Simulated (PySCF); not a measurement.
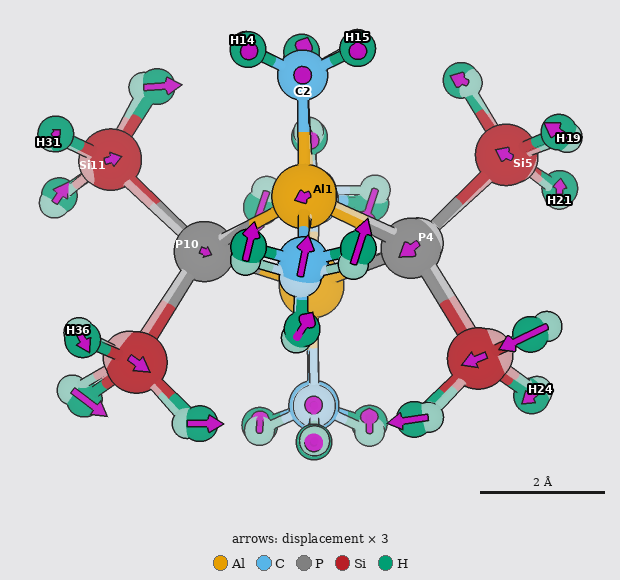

A relaxation of C4H24Al2P2Si4. The starting structure is drawn faded, the final one solid; purple arrows show the displacements, magnified 3 times. The two geometries are superimposed by the best rigid fit.

The picture is a ball-and-stick view, seen at a tilt.

The start comes from GFN2-xTB. Its atoms were then displaced at random by about 0.03 Å.

These are results of PBE0-D3(BJ)/def2-SVP geometry optimisation, gas phase (PySCF), not measurements. 

**What did the optimiser do to the structure, and how much energy did it gain?**

The largest move after the best rigid fit is that of an H atom, 0.32 Å. By element the largest moves are H 0.32 Å, C 0.25 Å, Si 0.16 Å, P 0.15 Å, Al 0.10 Å. Some distances before and after: Al–C 2.093 → 1.965 Å, P–Si 2.142 → 2.238 Å, Al–P 2.531 → 2.460 Å, C–H 1.172 → 1.103 Å. Bond angles that change, for instance: C–Al–C 136.7° → 125.4°, C–Al–C 134.6° → 125.3°, C–Al–P 102.0° → 110.8°. Over 8 geometry steps the energy falls by 0.849 eV. Cost: 6.9 min on 2 threads of Intel(R) Xeon(R) 6975P-C, on a shared host.
